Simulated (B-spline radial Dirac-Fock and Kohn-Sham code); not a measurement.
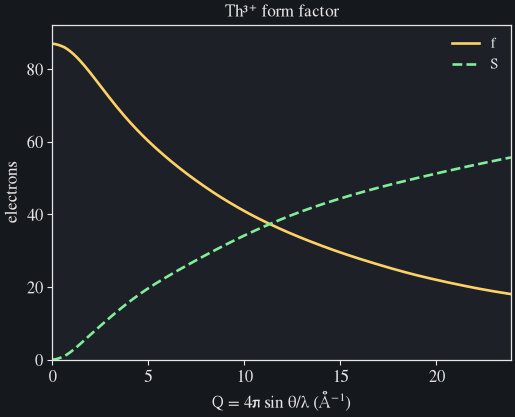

Fig. 1. The X-ray form factor f and the incoherent scattering function S against Q. System: thorium in charge state +3 (Th³⁺) ([Rn] 5f1). The calculation used the spherical Dirac–Fock density (average of configuration), S by Waller and Hartree (a B-spline radial code).

Summarise the result.

f starts at 87, the number of electrons, falls to half near Q = 9.18 Å⁻¹, and is 55.3 at Q = 6.03 Å⁻¹ and 33.1 at Q = 13.2 Å⁻¹. S rises from 0 to 23.0 at Q = 6.03 Å⁻¹ and tends to 87. The initial fall is set by Σ⟨r²⟩ = 52.5 bohr².
